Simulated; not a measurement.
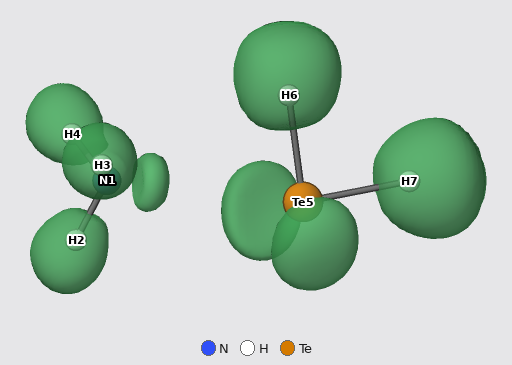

Figure 1: NH₃···H₂Te. Isosurface of the electron localisation function at 0.9 (green), seen at a tilt. Only the valence region is drawn (cores and ρ < 0.01 e/Å³ removed).

Geometry: PBE0-D4/def2-TZVP; core potentials replace the inner electrons of Te.

Method: RKS PBE0-D4/def2-TZVPPD.

```xyz
7

N    -0.1084   -0.1082   -1.3513
H    -0.7392   -0.7930   -1.7493
H    -0.3795    0.7983   -1.7116
H     0.8194   -0.3128   -1.7014
Te   -0.3536   -0.2886    1.7307
H     0.8761    0.7673    1.4135
H    -0.1150   -0.0630    3.3693
```

Q: Where are the electrons localised?

A: At this value the surface marks out five regions around hydrogen nuclei, one lobe on N, pointing away from the bonds (lone pairs) and two lobes on Te, pointing away from the bonds (lone pairs).

Values along some short contacts:
Te5···N1 (3.10 Å): the ELF dips to about 0.10 between them. N–H (1.01 Å): the ELF climbs to about 1 towards the hydrogen, as it does in any bond to H: a covalent bond by its length.

The PBE0-D4/def2-TZVPPD run behind this (7 atoms in its input) needed 1.9 s of wall time on 2 threads of Intel Xeon 6975P-C. The command was `dft run in.yaml --threads 2 --pin off --events-out ev --progress --plain --max-ram 5222MiB`. The host was shared with other jobs. The program was a development build.
